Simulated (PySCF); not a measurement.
**CCl2 (dichloromethylene): CISD/STO-6G**

What is the vertical singlet–triplet gap of CCl2 (dichloromethylene) at CISD/STO-6G? Input form: a Python script.

The results are computed with PySCF 2.14.0.

## 1. Starting point

The species is CCl2 (3 atoms), typed as a singlet with charge 0. As SMILES, `Cl[C]Cl`. Geometry: relaxed at PBE0-D4/def2-TZVP.

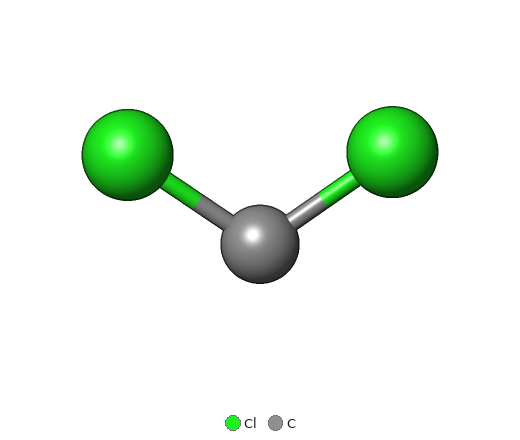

Viewed from a chosen angle; chlorine green, carbon grey.

## 2. The energy at CISD/STO-6G

Input file start.xyz:

```xyz
3
CCl2
Cl     1.236700    -0.329300     0.644300
C     -0.231600    -0.585100    -0.189800
Cl    -1.005100     0.914500    -0.454500
```

Input file run.py:

```python
# Cl[C]Cl
from pyscf import gto, ci

system = gto.Mole()
system.atom = 'start.xyz'
system.verbose = 3
system.max_memory = 1860
system.basis = 'sto-6g'
system.charge = 0
system.build()

calc0 = system.RHF()
calc0.conv_tol = 1e-10
calc0.kernel()
if not calc0.converged:
    calc0 = calc0.newton().run(calc0.mo_coeff, calc0.mo_occ)

cisd = ci.CISD(calc0, frozen=11)
cisd.kernel()
energy = cisd.e_tot
print(f'total energy: {energy:.8f} hartree')
```

Launch:

```console
$ OMP_NUM_THREADS=1 python run.py
```

Output:

```text
converged SCF energy = -953.607022592222
E(RCISD) = -953.6894735966846  E_corr = -0.08245100446218911
total energy: -953.68947360 hartree
```

Run time: 1.2 s. Hardware: 1 thread of AMD EPYC 7R43 (Zen 3), shared host; peak memory 0.11 GiB.

## 3. The triplet

Input file run.py:

```python
from pyscf import gto, ci

mol = gto.M(
    atom=[
    ('Cl', (1.236700, -0.329300, 0.644300)),
    ('C', (-0.231600, -0.585100, -0.189800)),
    ('Cl', (-1.005100, 0.914500, -0.454500)),
],
    max_memory=1860,
    verbose=3,
    spin=2,
    basis='sto-6g',
)

myscf = mol.UHF()
myscf.conv_tol = 1e-10
myscf.kernel()
if not myscf.converged:
    myscf = myscf.newton().run(myscf.mo_coeff, myscf.mo_occ)

cisd = ci.CISD(myscf, frozen=11)
cisd.kernel()
energy = cisd.e_tot
print('E = %.10f Eh' % energy)
```

Launch:

```console
$ OMP_NUM_THREADS=1 python run.py
```

Output:

```text
WARN: HOMO 0.0253153112198108 >= LUMO -0.221424449164173

converged SCF energy = -953.623388308594  <S^2> = 2.0132517  2S+1 = 3.0088215
E(UCISD) = -953.6784555185379  E_corr = -0.05506720994439435
E = -953.6784555185 Eh
```

Wall time 1.5 s (1 thread of AMD EPYC 7R43 (Zen 3), shared host); peak memory 0.12 GiB.

## 4. Outcome

Level: CISD/STO-6G, 11 core orbitals frozen.

```
                                                           quantity          value
                                              singlet: total energy  -953.68947 Eh
                      singlet: dipole moment (Hartree–Fock density)         0.15 D
                       singlet: HOMO energy (Hartree–Fock orbitals)       -9.51 eV
                       singlet: LUMO energy (Hartree–Fock orbitals)        3.67 eV
                     singlet: HOMO–LUMO gap (Hartree–Fock orbitals)       13.18 eV
              singlet: correlation energy (11 core orbitals frozen)      -82.5 mEh
                                              triplet: total energy  -953.67846 Eh
                      triplet: dipole moment (Hartree–Fock density)         1.38 D
triplet: HOMO energy (Hartree–Fock orbitals) (highest over α and β)       -9.46 eV
 triplet: LUMO energy (Hartree–Fock orbitals) (lowest over α and β)        3.77 eV
              triplet: correlation energy (11 core orbitals frozen)      -55.1 mEh
                                                      triplet: ⟨S²⟩          2.013
                   vertical energy of the triplet above the singlet       0.300 eV
```

In words: At this shape the triplet lies 0.30 eV (28.9 kJ/mol) above the singlet. Mulliken charges (singlet) of the mean-field density run from -0.08 on Cl1 to +0.15 on C2; they depend strongly on the basis. Mulliken charges (triplet) of the mean-field density run from -0.07 on Cl1 to +0.14 on C2; they depend strongly on the basis.
